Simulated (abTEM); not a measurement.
# High-resolution microscope picture of TlFeCl₃ along [001]

TlFeCl₃ in the hexagonal space group P6₃/mmc, with a = 7.121 Å and c = 5.786 Å. Simulated picture (abTEM, multislice) for a parallel beam of 100 keV electrons through 17 Å of crystal, with a spherical aberration of 2.0 µm and a 35 mrad aperture. Underfocus counts as positive. On the right, the intensity at the marked columns in five pictures at separate settings of the focus.

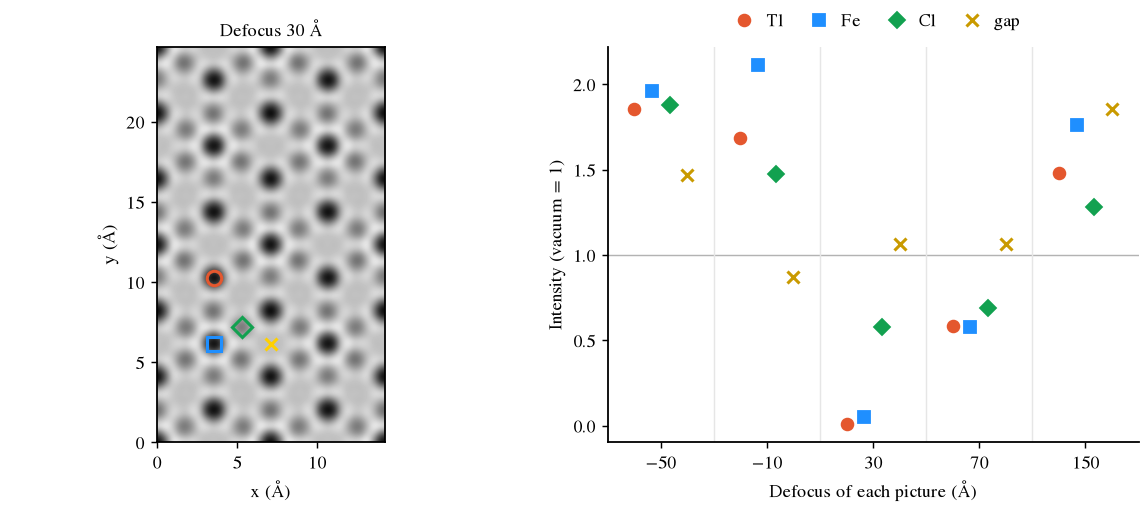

The Fe column is dark at a defocus of 30 Å (0.05 of the vacuum level) and bright at −10 Å (2.11). Whether atoms look dark or bright is a matter of focus, which is why such pictures are read beside a simulation. In the picture shown, the darkest of these places is the Tl column (0.01) and the brightest the gap (1.07). The structure is taken as given: this run doesn't tell whether it is the form that the compound takes at room conditions.

Cost of the run (abTEM, HRTEM image, TlFeCl3): 6 s of wall time on 1 thread of Arm Neoverse V1, shared host.
